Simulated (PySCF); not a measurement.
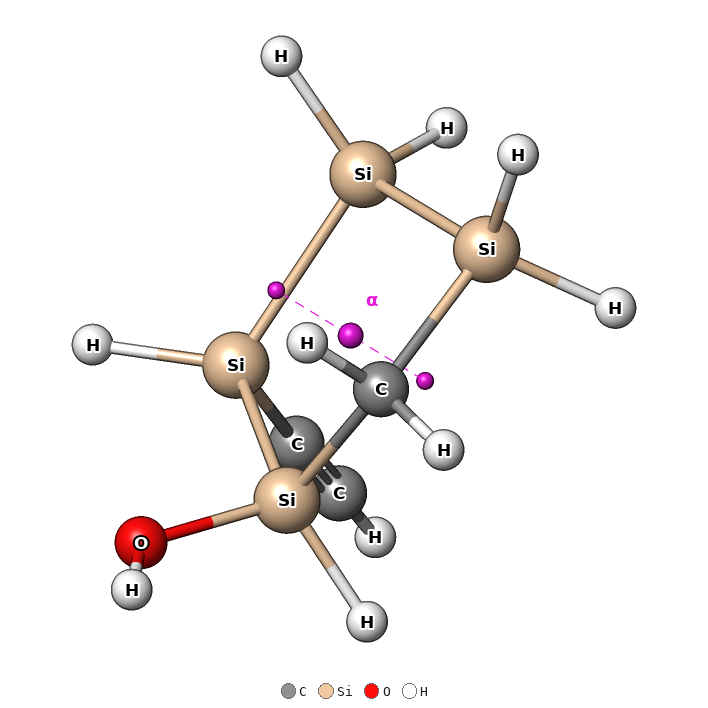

The small points mark where nucleus-independent chemical shifts (NICS) were computed: at the centre of each lettered ring and 1 Å above and below it. The geometry was computed by an optimisation with GFN2-xTB. No frequency run is at hand to confirm it as a minimum. Level of theory: GIAO PBE0/pcSseg-1 NMR shielding, non-relativistic, gas phase (PySCF 2.14.0).

Give NICS(0), NICS(1) and the out-of-plane component NICS(1)zz for each ring (means of the two sides).

```json
{"ring": "α", "members": "CSi4", "NICS(0)": "−1.9", "NICS(1)": "−2.3", "NICS(1)zz": "1.7"}
```

Values in ppm.

> What do the values say about the ring currents?

Ring α: weak, as in a non-aromatic ring. NICS is one index among several.

The geometry is semi-empirical. Around Si such bond lengths and angles can be off by a tenth of an ångström or more and by several degrees, and values that hang on the shape move with them.

Timing: the PBE0/pcSseg-1 NMR shielding run behind this (18 atoms in its input) needed 2.1 min (wall time) on one thread of Intel Xeon at 2.5 GHz, with a peak memory of 1 GiB. The host was shared, so the time is rough.
